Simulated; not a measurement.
# Simulated scanning tunnelling microscopy of Pd(110)-(1x2) missing row

Constant-current images of Pd(110)-(1x2) missing row, simulated with PBE, 8 × 22 k-points in the plane, at a sample bias of −1.2 V and +1.2 V. Heights count from the topmost atom.

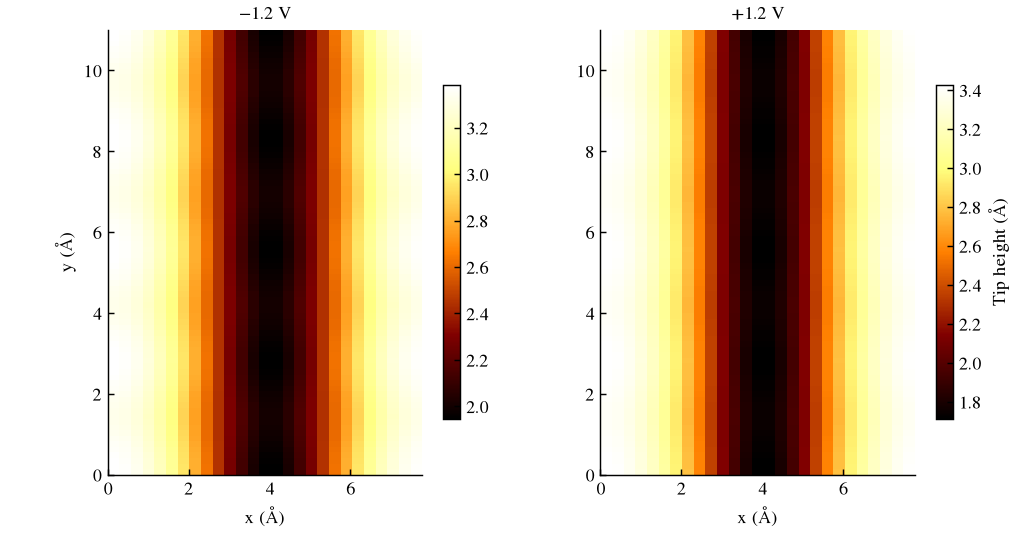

At −1.2 V, where electrons tunnel out of filled states of the sample, the tip stands highest along rows of Pd atoms, and its height varies by 1.44 Å. At +1.2 V, where electrons tunnel into empty states of the sample, the tip stands highest along rows of Pd atoms, and its height varies by 1.71 Å. Both polarities show the maximum at the same kind of site. The images rest on the density of states at the tip's centre (Tersoff–Hamann), without a real tip's shape or forces.

Measured cost: 2.8 min on 4 threads of Arm Neoverse V1, shared host (SCF and DOS, PBE, Pd, 9 atoms, k-mesh 8×22×1, cutoff 420 eV).
